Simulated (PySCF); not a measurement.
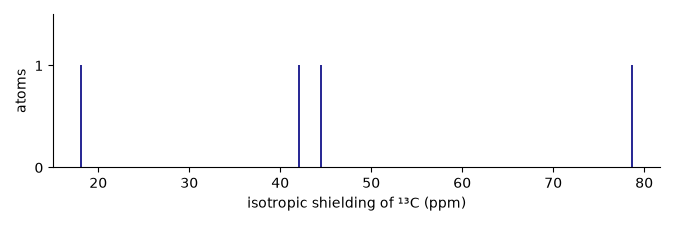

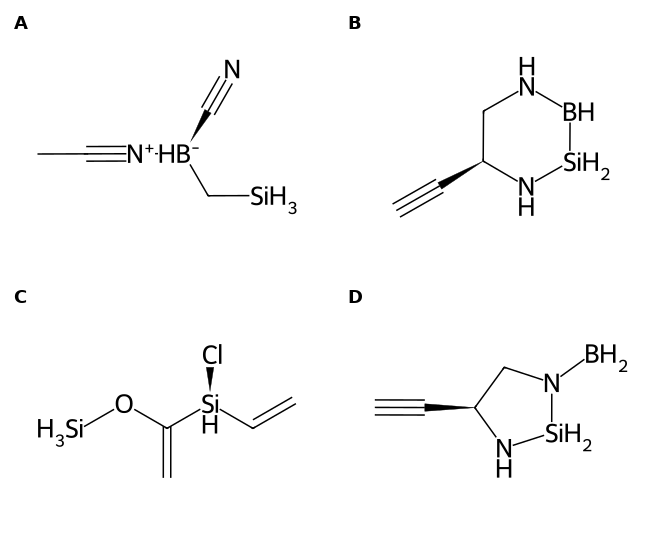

The sticks are computed shieldings of one of the molecules, for one fixed geometry (GFN2-xTB) with near-equal lines merged to their mean. Low shielding means a high chemical shift. Method: GIAO PBE0/pcSseg-1 NMR shielding, non-relativistic, gas phase (PySCF 2.14.0).

Match the spectrum to a structure.

C, `C=C[Si@H](Cl)C(=C)O[SiH3]`. Its 4 C atoms give lines at 18.1, 42.1, 44.5, 78.7 ppm.

The geometry is semi-empirical. Around B, Si such bond lengths and angles can be off by a tenth of an ångström or more and by several degrees, and values that hang on the shape move with them.

Run times: 4 timed runs behind this (PBE0/pcSseg-1 NMR shielding; inputs of 17 atoms) took 35 to 46 s of wall time each, on one thread of Arm Neoverse V1. The hosts were shared, so the times are rough.
